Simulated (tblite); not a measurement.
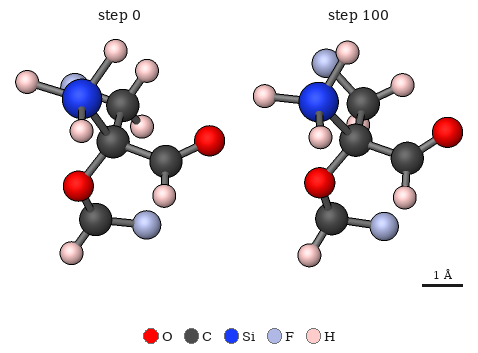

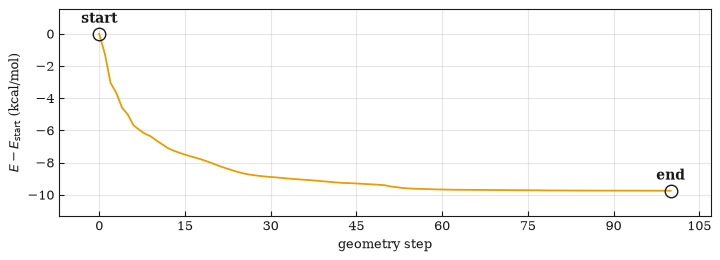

First and last geometry of a relaxation of C₄H₇F₂O₂Si (multiplicity 2), with the history of the run. The picture is a ball-and-stick view, seen from a free direction.

These are results of GFN2-xTB geometry optimisation, gas phase (tblite 0.8.0), not measurements. 

Read the history and describe the run.

It converged. The energy falls by 9.74 kcal/mol in 100 geometry steps. The largest move after the best rigid fit is that of an F atom, 0.83 Å. By element the largest moves are F 0.83 Å, H 0.59 Å, O 0.31 Å, Si 0.12 Å, C 0.11 Å. Among the contacts that change: H–Si 1.494 → 1.457 Å, C–O 1.239 → 1.202 Å, C–C 1.513 → 1.483 Å, C–O 1.451 → 1.421 Å. Among the angles between lasting bonds that change: Si–C–O 109.9° → 100.7°, C–Si–H 112.1° → 103.8°, O–C–F 124.7° → 116.5°. Among other motions, groups turn about C–C by about 35°.

| step | E − E(0), kcal/mol |
| --- | --- |
| 0 | 0.00 |
| 1 | -1.25 |
| 2 | -3.05 |
| 3 | -3.67 |
| 4 | -4.59 |
| 5 | -5.01 |
| 6 | -5.68 |
| 7 | -5.95 |
| 8 | -6.20 |
| 9 | -6.36 |
| 10 | -6.62 |
| 15 | -7.50 |
| 19 | -7.94 |
| 24 | -8.55 |
| 29 | -8.86 |
| 34 | -9.01 |
| 38 | -9.12 |
| 43 | -9.26 |
| 48 | -9.35 |
| 53 | -9.57 |
| 57 | -9.64 |
| 62 | -9.68 |
| 67 | -9.70 |
| 72 | -9.71 |
| 76 | -9.72 |
| 81 | -9.73 |
| 86 | -9.74 |
| 91 | -9.74 |
| 95 | -9.74 |
| 100 | -9.74 |

Cost: the GFN2-xTB geometry optimisation behind this (16 atoms in its input) needed 0.56 s (wall time) on one thread of Arm Neoverse V2, with a peak memory of 0.18 GiB. The host was shared with other jobs, which can slow a run.
